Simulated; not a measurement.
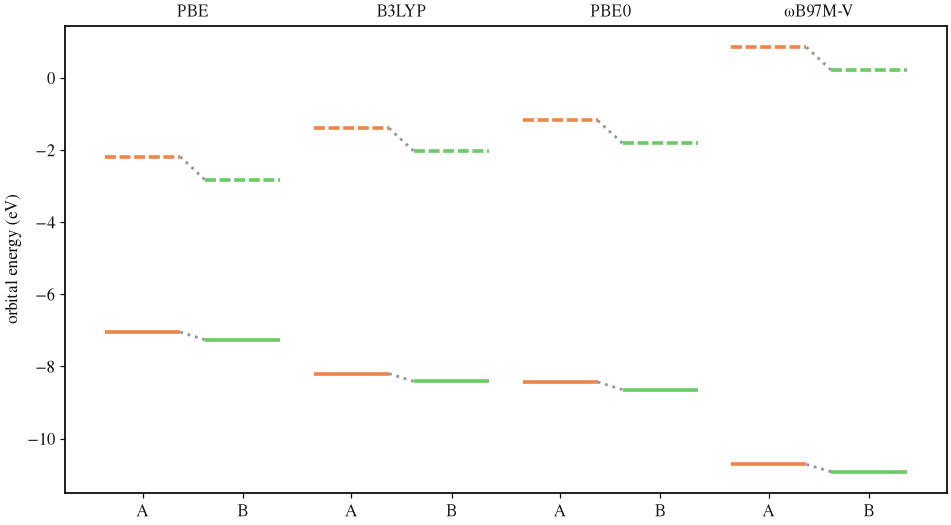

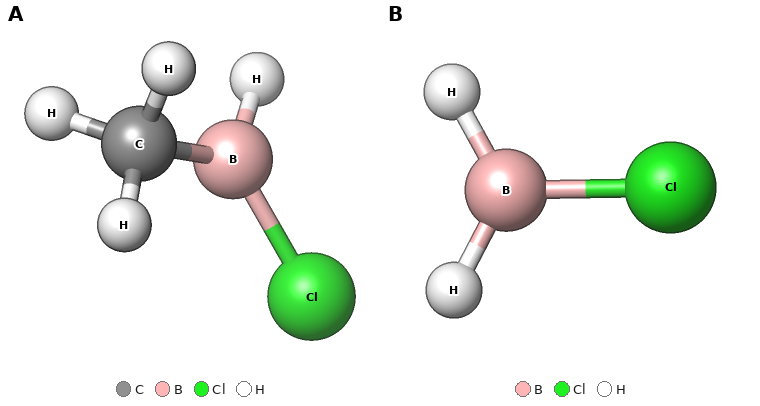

One change: A, CH₄BCl (SMILES CBCl), becomes B, BH₂Cl (SMILES BCl). CH₃ on B is replaced by H. HOMO (solid) and LUMO (dashed) computed in def2-TZVPP at PBE0-D4/def2-TZVP geometries, both minima by their frequencies, gas phase. Empty levels above zero depend strongly on the basis.

What does the change do to HOMO and LUMO?

Answer. PBE: the HOMO falls by 0.22 eV, the LUMO falls by 0.65 eV, and the separation goes from 4.86 to 4.43 eV. B3LYP: the HOMO falls by 0.22 eV, the LUMO falls by 0.65 eV, and the separation goes from 6.81 to 6.38 eV. PBE0: the HOMO falls by 0.22 eV, the LUMO falls by 0.64 eV, and the separation goes from 7.25 to 6.83 eV. ωB97M-V: the HOMO falls by 0.21 eV, the LUMO falls by 0.65 eV, and the separation goes from 11.57 to 11.13 eV.

Do the functionals agree on the effect?

Answer. They agree on the direction for both levels; the HOMO shift lies between −0.22 and −0.21 eV and the LUMO shift between −0.65 and −0.64 eV, while the separations themselves differ by up to 6.7 eV between functionals.
